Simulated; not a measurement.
## 1T-TiO2 bilayer (AA) in a perpendicular field

What dipole does a perpendicular field induce in the 1T-TiO2 bilayer (AA), and does the gap follow? A positive field points along +c.

Method: plane-wave DFT, LDA, built-in PAW.

## (1) The structure

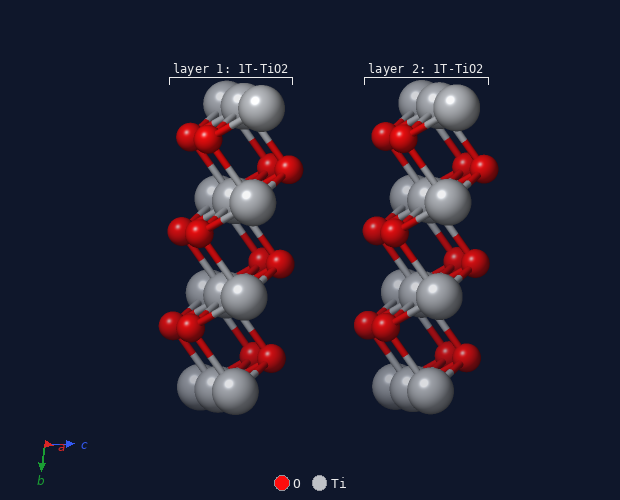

The cell as given, from the side, with the c axis across the page (oxygen red, titanium light grey). 2×3×1 cells are drawn. Some periodic images of atoms are drawn too.

The cell holds 6 atoms: 4 O and 2 Ti. Its edges and angles: a = 2.990 Å, b = 2.990 Å, c = 46.622 Å, α = 90.0°, β = 90.0°, γ = 120.0°. Regions: layer 1: 1T-TiO2, 3 atoms (2 O and 1 Ti); layer 2: 1T-TiO2, 3 atoms (2 O and 1 Ti). Vacuum lies along c.

## (2) Relaxation

The starting cell is a guess, so the in-plane lattice and the atoms are relaxed first, with the slab cut off from its images along the normal.

File input.yaml:

```yaml
crystal:
  lattice:
    - [2.99, 0.0, 0.0]
    - [-1.495, 2.5894159573, 0.0]
    - [0.0, 0.0, 46.6223842487]
  atoms:
    - { symbol: O, position: [0.6666666667, 0.3333333333, 0.4161091354] }
    - { symbol: Ti, position: [0.0, 0.0, 0.4425040974] }
    - { symbol: O, position: [0.3333333333, 0.6666666667, 0.4688990595] }
    - { symbol: O, position: [0.6666666667, 0.3333333333, 0.5311009405] }
    - { symbol: Ti, position: [0.0, 0.0, 0.5574959026] }
    - { symbol: O, position: [0.3333333333, 0.6666666667, 0.5838908646] }
  periodic: [true, true, false]
kpoints:
  mp_grid: { grid: [12, 12, 1] }
hamiltonian:
  xc: lda
scf:
  occupations: { method: fermi_dirac, width: 0.05 }
  convergence: { dr2_threshold: 1.0e-09 }
relax:
  f_tol: 0.004
  max_steps: 90
  cell: {}
output:
  write_potential: true
  write_density: true
  volumetric_format: npy
```

The run is started by

```console
$ dft run input.yaml --threads 2 --pin off --max-ram 3072MiB --backend cpu --events-out ev --progress --plain --runs-dir out
```

Numbers of over 12 decimals in the logs are rounded to 6 here.

Output:

```text
Warning: relax.cell: scf.convergence.dr2_threshold = 1e-9 eV is looser than the 1.88894644395e-10 eV advised for a relaxation that steers and ends on the stress (1e-10 eV for each atom of the cell: 6, times the square of relax.cell.stress_2d_tol = 0.05 N/m over 17.8 Å (the atoms' height at the walk's start and 5 Å past either face), 2.805e-2 GPa, over a crystal's default 0.05). What an SCF threshold leaves in a stress goes as its square root, and in the free energy as the threshold itself, and one threshold admits the most on a small cell: [figures from the program's tests cut] Set scf.convergence.dr2_threshold to 1.88894644395e-10 eV or tighter. [rest of the remark cut]
Engine: dft, aarch64-unknown-linux-gnu
Pseudopotentials: kind: paw
Pseudopotential: O, paw, valence charge 6, recommended cutoff 420 eV (normal), O.paw
Pseudopotential: Ti, paw, valence charge 12, recommended cutoff 420 eV (normal), Ti.paw
Functional definition: SPW92
  exchange = slater_x
  correlation = pw_c
Crystal: 6 atoms, lattice volume = 360.967 Å³
Basis set: ecut = 420 eV, 6863 PW (Γ)
Bands: 30, of which v1, the nominal top of the filled ones, is band 24 counted from 1 (23 counted from 0)
Symmetry: 12 space group operations
Space group: P-3m1 (ITA 164), of the structure as read, at distance tolerance 7.1e-5 Å
k-points: 19 of 144
Non-local potential: O, projectors of the file, l = 0: 2, l = 1: 2, l = 2: 1
Non-local potential: Ti, projectors of the file, l = 0: 3, l = 1: 2, l = 2: 3, l = 3: 1
PAW form: soft (Blöchl's): semilocal exchange-correlation on the pseudo side does not see the compensation charge
PAW frozen core: O, regenerated for the run's functional, and the local potential with it (the file was generated under x = pbe(κ = 0.804, μ = 0.219515), c = pbe(β = 0.066725))
PAW frozen core: Ti, regenerated for the run's functional, and the local potential with it (the file was generated under x = pbe(κ = 0.804, μ = 0.219515), c = pbe(β = 0.066725))
PAW one-centre angular grid: O, 110 points (default); XC on 64 Gauss nodes
PAW one-centre angular grid: Ti, 590 points (default); XC on 64 Gauss nodes
Initial density: superposition of atomic densities (neutral atoms: chi_scale 0, normalization atom), corrected by the library's trained network
Initial wavefunctions: pseudopotential atomic-orbital guess
Functional: x = slater, c = lda
SCF iter   1: F=—  HF=-7126.173496 eV  |F-HF|=—  |Δ(HF+E_count)|=         —  Δρ=1.12e-2  dr2=5.59e-1  ethr=1.77e-3  ⟨swp⟩=9.5  Hψ=3565  notcnv=0
preconditioner: auto → Resta (q_TF=auto, 1.949 Å⁻¹)  ε∞=2.9  [insulator: Δε(μ)=1.385 eV  Ē_g=7.960 eV  σ=0.050 eV  W_gap=1.00  n_scr=28 (ndim 8)  ℏωp=11.1 eV  f_vac=0.771  D(μ)=0.00/eV (n_scr^D=0)  ε∞_Penn≈2.9  vacuum switching on, ρ_ref=4.6e-3 e/Å³]
SCF iter   2: F=—  HF=-7126.276587 eV  |F-HF|=—  |Δ(HF+E_count)|=   1.03e-1  Δρ=1.71e-2  dr2=1.30e0  ethr=1.16e-3  ⟨swp⟩=3.3  Hψ=1333  notcnv=0  defer=7  recentre
SCF iter   3: F=—  HF=-7126.098029 eV  |F-HF|=—  |Δ(HF+E_count)|=   1.79e-1  Δρ=2.16e-3  dr2=1.24e-2  ethr=1.16e-3  ⟨swp⟩=2.8  Hψ=1068  notcnv=0  defer=7
SCF iter   4: F=—  HF=-7126.099204 eV  |F-HF|=—  |Δ(HF+E_count)|=   1.18e-3  Δρ=1.65e-3  dr2=1.08e-2  ethr=2.58e-5  ⟨swp⟩=3.2  Hψ=1434  notcnv=0  defer=7
SCF iter   5: F=—  HF=-7126.097613 eV  |F-HF|=—  |Δ(HF+E_count)|=   1.59e-3  Δρ=2.54e-4  dr2=3.43e-4  ethr=2.25e-5  ⟨swp⟩=3.0  Hψ=1097  notcnv=0  defer=7
SCF iter   6: F=—  HF=-7126.097796 eV  |F-HF|=—  |Δ(HF+E_count)|=   1.83e-4  Δρ=5.11e-4  dr2=2.01e-3  ethr=7.14e-7  ⟨swp⟩=3.6  Hψ=1360  notcnv=0  defer=7
SCF iter   7: F=—  HF=-7126.097629 eV  |F-HF|=—  |Δ(HF+E_count)|=   1.66e-4  Δρ=1.57e-4  dr2=1.22e-4  ethr=7.14e-7  ⟨swp⟩=2.7  Hψ=928  notcnv=0  defer=7
SCF iter   8: F=—  HF=-7126.097618 eV  |F-HF|=—  |Δ(HF+E_count)|=   1.16e-5  Δρ=1.25e-5  dr2=7.09e-7  ethr=2.55e-7  ⟨swp⟩=2.7  Hψ=869  notcnv=0  defer=7
SCF iter   9: F=—  HF=-7126.097693 eV  |F-HF|=—  |Δ(HF+E_count)|=   7.49e-5  Δρ=2.25e-5  dr2=2.00e-6  ethr=1.48e-9  ⟨swp⟩=3.7  Hψ=1388  notcnv=0  defer=7
SCF iter  10: F=—  HF=-7126.097692 eV  |F-HF|=—  |Δ(HF+E_count)|=   2.70e-7  Δρ=1.45e-6  dr2=5.68e-9  ethr=1.48e-9  ⟨swp⟩=3.6  Hψ=1248  notcnv=0  defer=7
SCF iter  11: F=-7126.097692 eV  HF=-7126.097692 eV  |F-HF|=4.78e-10  |Δ(HF+E_count)|=  9.50e-10  Δρ=3.64e-7  dr2=6.31e-10  ethr=2.08e-12  ⟨swp⟩=12.9  Hψ=4985  notcnv=0
SCF 1 converged in 11 iterations: F = -7126.097692 eV  dr2 = 6.31e-10
  greatest PAW one-centre occupation: 0.999 electrons in one spin orbital (limit 2), on the Ti atom at site 4 (counted from 0), in its partial waves of l = 0
relax step   1: F+E_penalty+E_count = -7126.09769235 eV  Δ(F+E_penalty+E_count) = +0.000e0 eV  max|allowed force component| = 4.798e0 eV/Å  Δτ_max = 0.0000 Å  P = -24.361 N/m  Ω = 360.967 Å³  fix = [c, alpha, beta]  reactions: c -0.000 N/m  (11 SCF iters, accepted)
Crystal: 6 atoms, lattice volume = 359.738 Å³
Basis set: ecut = 420 eV, 6839 PW (Γ)
Initial density: handed on by an earlier stage of this run
Initial wavefunctions: those handed on with the density
iter 1 solved again at ethr=1.61e-3 eV; its pass at ethr=3.10e-3 eV (dr2=7.73e-1 eV) is discarded
SCF iter   1: F=—  HF=-7129.154814 eV  |F-HF|=—  |Δ(HF+E_count)|=         —  Δρ=1.56e-2  dr2=7.84e-1  ethr=1.61e-3  ⟨swp⟩=1.4  Hψ=4294  notcnv=0
preconditioner: auto → Resta (q_TF=auto, 1.950 Å⁻¹)  ε∞=2.5  [insulator: Δε(μ)=2.638 eV  Ē_g=9.010 eV  σ=0.050 eV  W_gap=1.00  n_scr=28 (ndim 8)  ℏωp=11.1 eV  f_vac=0.779  D(μ)=0.00/eV (n_scr^D=0)  ε∞_Penn≈2.5  vacuum switching on, ρ_ref=5.9e-3 e/Å³]
SCF iter   2: F=—  HF=-7128.922050 eV  |F-HF|=—  |Δ(HF+E_count)|=   2.33e-1  Δρ=7.96e-3  dr2=3.65e-1  ethr=1.61e-3  ⟨swp⟩=2.9  Hψ=1239  notcnv=0
SCF iter   3: F=—  HF=-7128.891075 eV  |F-HF|=—  |Δ(HF+E_count)|=   3.10e-2  Δρ=7.72e-3  dr2=2.06e-1  ethr=7.60e-4  ⟨swp⟩=2.8  Hψ=1110  notcnv=0
SCF iter   4: F=—  HF=-7128.849978 eV  |F-HF|=—  |Δ(HF+E_count)|=   4.11e-2  Δρ=1.12e-3  dr2=2.76e-3  ethr=4.29e-4  ⟨swp⟩=2.8  Hψ=1115  notcnv=0  defer=22
SCF iter   5: F=—  HF=-7128.850364 eV  |F-HF|=—  |Δ(HF+E_count)|=   3.86e-4  Δρ=7.41e-4  dr2=1.66e-3  ethr=5.76e-6  ⟨swp⟩=3.1  Hψ=1380  notcnv=0  defer=30
SCF iter   6: F=—  HF=-7128.850116 eV  |F-HF|=—  |Δ(HF+E_count)|=   2.48e-4  Δρ=2.67e-4  dr2=3.84e-4  ethr=3.46e-6  ⟨swp⟩=3.2  Hψ=1069  notcnv=0  defer=30
SCF iter   7: F=—  HF=-7128.850123 eV  |F-HF|=—  |Δ(HF+E_count)|=   7.36e-6  Δρ=2.33e-4  dr2=2.59e-4  ethr=8.01e-7  ⟨swp⟩=3.3  Hψ=1160  notcnv=0  defer=30
SCF iter   8: F=—  HF=-7128.850093 eV  |F-HF|=—  |Δ(HF+E_count)|=   2.99e-5  Δρ=1.28e-4  dr2=7.26e-5  ethr=5.40e-7  ⟨swp⟩=1.8  Hψ=680  notcnv=0  defer=30
[...]
[... from here on, the SCF cycles and remarks between the steps are left out ...]
relax step   4: F+E_penalty+E_count = -7129.35881657 eV  Δ(F+E_penalty+E_count) = -1.803e-1 eV  max|allowed force component| = 1.933e-1 eV/Å  Δτ_max = 0.1487 Å  P = -1.954 N/m  Ω = 349.727 Å³  energy of the carried Pulay correction = +1.356e-2 eV  fix = [c, alpha, beta]  reactions: c -0.000 N/m  (11 SCF iters, accepted)
relax step   5: F+E_penalty+E_count = -7129.37936130 eV  Δ(F+E_penalty+E_count) = -2.054e-2 eV  max|allowed force component| = 7.664e-2 eV/Å  Δτ_max = 0.1678 Å  P = -0.620 N/m  Ω = 348.656 Å³  energy of the carried Pulay correction = +1.487e-2 eV  fix = [c, alpha, beta]  reactions: c -0.000 N/m  (12 SCF iters, accepted)
relax step   6: F+E_penalty+E_count = -7129.37159562 eV  Δ(F+E_penalty+E_count) = +7.766e-3 eV  max|allowed force component| = 7.957e-2 eV/Å  Δτ_max = 0.1916 Å  P = +0.181 N/m  Ω = 348.179 Å³  energy of the carried Pulay correction = +1.546e-2 eV  fix = [c, alpha, beta]  (12 SCF iters, rejected (line search))
relax step   7: F+E_penalty+E_count = -7129.38245138 eV  Δ(F+E_penalty+E_count) = -3.090e-3 eV  max|allowed force component| = 1.255e-2 eV/Å  Δτ_max = 0.0520 Å  P = -0.088 N/m  Ω = 348.471 Å³  energy of the carried Pulay correction = +1.510e-2 eV  fix = [c, alpha, beta]  reactions: c -0.000 N/m  (11 SCF iters, accepted)
relax step   8: F+E_penalty+E_count = -7129.38313229 eV  Δ(F+E_penalty+E_count) = -6.809e-4 eV  max|allowed force component| = 7.132e-3 eV/Å  Δτ_max = 0.0290 Å  P = +0.070 N/m  Ω = 348.269 Å³  energy of the carried Pulay correction = +1.535e-2 eV  fix = [c, alpha, beta]  reactions: c +0.000 N/m  (10 SCF iters, accepted)
relax step   9: F+E_penalty+E_count = -7129.38306852 eV  Δ(F+E_penalty+E_count) = +6.376e-5 eV  max|allowed force component| = 1.132e-3 eV/Å  Δτ_max = 0.0048 Å  P = +0.015 N/m  Ω = 348.330 Å³  energy of the carried Pulay correction = +1.527e-2 eV  fix = [c, alpha, beta]  reactions: c +0.000 N/m  (9 SCF iters, accepted)
relax step  10: F+E_penalty+E_count = -7129.37119407 eV  Δ(F+E_penalty+E_count) = +1.187e-2 eV  max|allowed force component| = 1.034e-3 eV/Å  Δτ_max = 0.0000 Å  P = -0.347 N/m  Ω = 348.330 Å³  fix = [c, alpha, beta]  reactions: c -0.000 N/m  stress off target by 3.47e-1 N/m on what of the cell is left free  SCF on the basis re-selected at this cell (its energy is not comparable with the rows above)  (8 SCF iters)
relax step  11: F+E_penalty+E_count = -7129.37197875 eV  Δ(F+E_penalty+E_count) = -7.847e-4 eV  max|allowed force component| = 1.040e-3 eV/Å  Δτ_max = 0.0033 Å  P = +0.001 N/m  Ω = 347.772 Å³  energy of the carried Pulay correction = +6.540e-4 eV  fix = [c, alpha, beta]  reactions: c +0.000 N/m  (8 SCF iters, accepted)
iter 1 solved again at ethr=6.69e-8 eV; its pass at ethr=3.10e-3 eV (dr2=3.21e-5 eV) is discarded
SCF iter   1: F=—  HF=-7129.371252 eV  |F-HF|=—  |Δ(HF+E_count)|=         —  Δρ=7.56e-6  dr2=2.78e-8  ethr=6.69e-8  ⟨swp⟩=7.3  Hψ=6552  notcnv=0
preconditioner: auto → Resta (q_TF=auto, 1.961 Å⁻¹)  ε∞=2.4  [insulator: Δε(μ)=2.712 eV  Ē_g=9.510 eV  σ=0.050 eV  W_gap=1.00  n_scr=28 (ndim 8)  ℏωp=11.3 eV  f_vac=0.798  D(μ)=0.00/eV (n_scr^D=0)  ε∞_Penn≈2.4  vacuum switching on, ρ_ref=6.6e-3 e/Å³]
SCF iter   2: F=—  HF=-7129.371323 eV  |F-HF|=—  |Δ(HF+E_count)|=   7.11e-5  Δρ=3.67e-6  dr2=1.22e-8  ethr=5.78e-11  ⟨swp⟩=4.7  Hψ=1748  notcnv=0
SCF iter   3: F=—  HF=-7129.371323 eV  |F-HF|=—  |Δ(HF+E_count)|=   1.91e-9  Δρ=2.27e-6  dr2=1.09e-8  ethr=2.53e-11  ⟨swp⟩=3.6  Hψ=1316  notcnv=0
SCF iter   4: F=-7129.371323 eV  HF=-7129.371323 eV  |F-HF|=1.46e-10  |Δ(HF+E_count)|=   1.38e-9  Δρ=3.78e-7  dr2=2.37e-10  ethr=2.08e-12  ⟨swp⟩=14.8  Hψ=5249  notcnv=0
SCF 12 converged in 4 iterations: F = -7129.371323 eV  dr2 = 2.37e-10
relax step  12: F+E_penalty+E_count = -7129.37132342 eV  Δ(F+E_penalty+E_count) = +6.553e-4 eV  max|allowed force component| = 1.028e-3 eV/Å  Δτ_max = 0.0000 Å  P = -0.009 N/m  Ω = 347.772 Å³  fix = [c, alpha, beta]  reactions: c -0.000 N/m  stress off target by 8.91e-3 N/m on what of the cell is left free  SCF on the basis re-selected at this cell (its energy is not comparable with the rows above)  (4 SCF iters)
basis re-selected at this cell: Δ(F+E_penalty+E_count) = +6.553e-4 eV, ΔP = -0.010 N/m vs the last step (what re-selecting the basis moved, of the pressure what is left beyond the Pulay correction that the steps carried, after the strain that the cell walked since its last selection, with what the two solves' SCF thresholds leave and, on support functions, any second-order correction that the steps lacked; it is no m [...]
WARN: The output density's exchange-correlation potential varies sharply where the density is thin. Do not read a vacuum level from v_tot or v_xc, or from such a field of the output density. On a cell that repeats whose density bears no net charge and no dipole along the vacuum's axis use v_es (v_loc + v_h of the components); under efield.dipole_correction with no amplitude use v_es + v_field, which holds any externa [...]
SCF converged after 4 iterations
Free energy (F): -7129.371323 eV
Harris-Foulkes:  -7129.371323 eV  (|F-HF|=1.46e-10)
Internal energy: -7129.371323 eV  (E = F + TS)
E sigma→0 (E₀):  -7129.371323 eV
Fermi energy:    -7.149043 eV
--- Per-component energies (eV) ---
  E_band       = -1204.725869
  E_kinetic    = 1245.479376
  E_local      = -252737.217138  (includes V_loc(G=0)·N_el)
  E_nonlocal   = 212.549312
  E_hartree    = 125588.329711
  E_xc         = -486.007727
  E_vxc        = -619.722600  (∫ρ·V_xc dr)
  E_paw        = -2581.380251  (= ΣΔE_a)
  E_vpaw       = -482.484760  (= ΣTr[D̂ρ^β])
  E_aug_tail   = 0.010397  (compensation charges beyond the density's cutoff)
  E_ewald      = 121627.825410
  E_core_change = 1.039587  (= ΣΔE_core)
  E_smearing   = -0.000000  (= −TS)
  E_closure    = -0.000000  (closes the sum)
  Σ components = -7129.371323   (vs F -7129.371323, Δ=0.00e0)
--- Forces (eV/Å), atoms counted from 1 ---
  atom   1  O      0.00000000     0.00000000     0.00102839
  atom   2  Ti     0.00000000     0.00000000    -0.00027527
  atom   3  O     -0.00000000    -0.00000000    -0.00072226
  atom   4  O      0.00000000     0.00000000     0.00072226
  atom   5  Ti    -0.00000000    -0.00000000     0.00027527
  atom   6  O     -0.00000000    -0.00000000    -0.00102839
  max |Σ_I F_I| component: 1.85e-17 eV/Å
--- 2D stress c σ (N/m, compression-positive) ---
       -0.008907       0.000000      -0.000000
        0.000000      -0.008907      -0.000000
       -0.000000      -0.000000      -0.000000
  P = ½ c Tr σ = -0.0089 N/m
--- Band table (eV; the first three rows and the last of 19) ---
  k-point 0: bands = [... 20 lower, -8.7987, -8.7987, -8.7623, -8.7623, -5.8269, -5.8269, -5.8147, -5.8147, ... 2 higher]
  k-point 1: bands = [... 20 lower, -9.1491, -8.9732, -8.9285, -8.8160, -5.7234, -5.6969, -5.6406, -5.6283, ... 2 higher]
  k-point 2: bands = [... 20 lower, -9.3447, -9.2886, -9.0328, -8.6210, -5.5541, -5.4989, -5.2408, -5.2325, ... 2 higher]
  k-point 18: bands = [... 20 lower, -10.0669, -10.0669, -9.8221, -9.6163, -5.6439, -5.5427, -4.4292, -4.4292, ... 2 higher]
--- Relaxed structure (10 steps of the walk, 9 accepted, 2 SCFs on fresh bases) ---
  F+E_penalty+E_count = -7129.37132342 eV   max|allowed force component| = 1.028e-3 eV/Å   (the final SCF, on the basis selected at the relaxed cell)
  cell:  # Å, volume = 347.7718 Å³
    - [2.934841, 0.0, 0]
    - [-1.467421, 2.541647, 0]
    - [0, 0, 46.6223842487]
  atoms:
    - { symbol: O, position: [0.666667, 0.333333, 0.431354] }
    - { symbol: Ti, position: [1.0667270653924336e-17, 0, 0.451747] }
    - { symbol: O, position: [0.333333, 0.666667, 0.472168] }
    - { symbol: O, position: [0.666667, 0.333333, 0.527832] }
    - { symbol: Ti, position: [-1.0667270653924421e-17, 0, 0.548253] }
    - { symbol: O, position: [0.333333, 0.666667, 0.568646] }
```

The job ended after 99 s (2 threads of Arm Neoverse V1, shared host; peak memory 0.59 GiB; 3.3 min of CPU time).

Relaxation path:

| step | energy less that of the first step (eV) | largest force component (eV/Å) | volume (Å³) |
| --- | --- | --- | --- |
| 1 | 0.0000 | 4.7978 | 360.97 |
| 2 | -2.7525 | 1.9904 | 359.74 |
| 3 | -3.0809 | 1.2859 | 337.39 |
| 4 | -3.2611 | 0.1933 | 349.73 |
| 5 | -3.2817 | 0.0766 | 348.66 |
| 6 | -3.2739 | 0.0796 | 348.18 |
| 7 | -3.2848 | 0.0125 | 348.47 |
| 8 | -3.2854 | 0.0071 | 348.27 |
| 9 | -3.2854 | 0.0011 | 348.33 |
| 10* | -3.2735 | 0.0010 | 348.33 |
| 11 | -3.2743 | 0.0010 | 347.77 |
| 12* | -3.2736 | 0.0010 | 347.77 |

Relaxation steps marked * repeat the geometry before them on a plane-wave basis chosen anew for their cell, so energy and pressure can jump there. Relaxation step 6 was tried and not accepted.

Forces are held to the 12 operations that the run works with; a distortion that breaks them can't arise in this run.

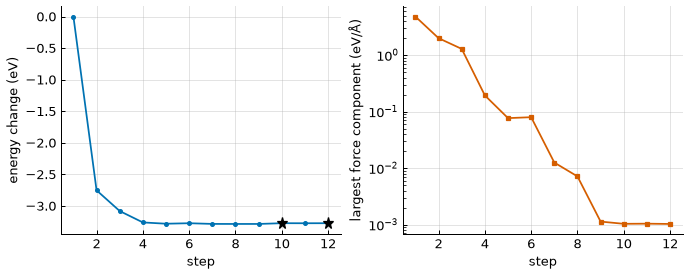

Energy and largest force along the relaxation. Stars mark steps on a basis chosen anew.

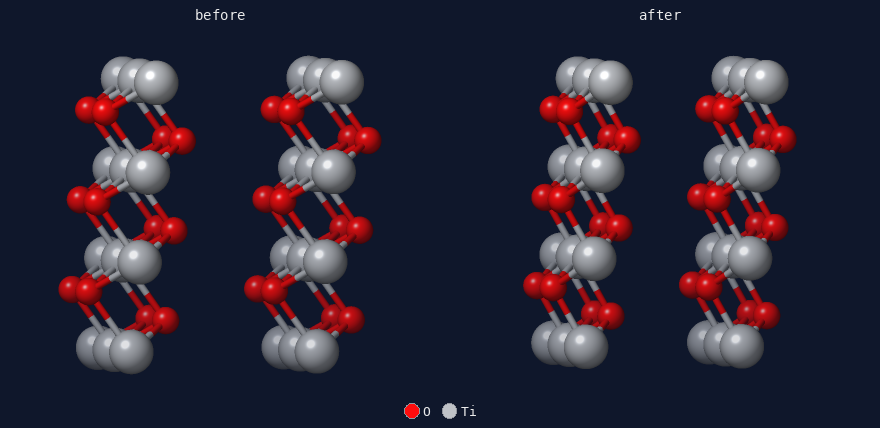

Before and after, at one scale.

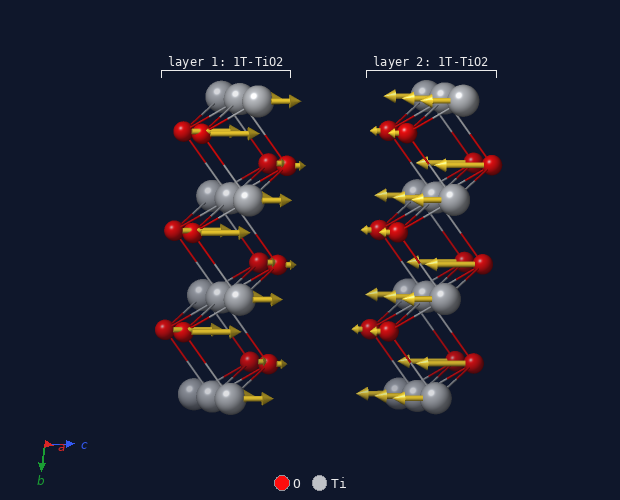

Displacements in the relaxation, exaggerated, measured against the changing cell; the longest in the cell stands for 0.71 Å. 2×3×1 cells are drawn. Some periodic images of atoms are drawn too.

| cell as run | before | after | change |
| --- | --- | --- | --- |
| a (Å) | 2.990 | 2.935 | -1.8 % |
| b (Å) | 2.990 | 2.935 | -1.8 % |

The atoms that moved most (Å, along periodic axes as changes of fractional coordinates times the final cell, across vacuum about the mean position):

| atom | dx | dy | dz | length |
| --- | --- | --- | --- | --- |
| O6 | 0.000 | 0.000 | -0.711 | 0.711 |
| O1 | 0.000 | 0.000 | 0.711 | 0.711 |
| Ti2 | 0.000 | 0.000 | 0.431 | 0.431 |
| Ti5 | 0.000 | 0.000 | -0.431 | 0.431 |
| O3 | 0.000 | 0.000 | 0.152 | 0.152 |
| O4 | 0.000 | 0.000 | -0.152 | 0.152 |

Final coordinates:

```xyz
6
Lattice="2.9348 0.0000 0.0000 -1.4674 2.5416 0.0000 0.0000 0.0000 46.6224" Properties=species:S:1:pos:R:3
O     1.4674    0.8472   20.1108
Ti    0.0000    0.0000   21.0615
O     0.0000    1.6944   22.0136
O     1.4674    0.8472   24.6088
Ti    0.0000    0.0000   25.5609
O     0.0000    1.6944   26.5116
```

Numbers from this step:

```yaml
gap_on_the_k_mesh: 2.712 eV
```

The lattice constant a goes from 2.990 to 2.935 Å.

(Continued in part 2 of 3.)

[Logs are printed without paths, hosts, clocks, repeated set-up lines and the standing remarks that a program may print on its own settings, such as how far it seeks lower states.]

[Hosts, paths, dates, database ids (printed as entryN), source tags and the programs' standing remarks are cut or masked in the printed files.]

[Maps of the electrostatic potential energy from the program leave out the sawtooth potential of an applied field or a dipole correction, so their vacuum need not be flat; planar profiles and work functions include it.]
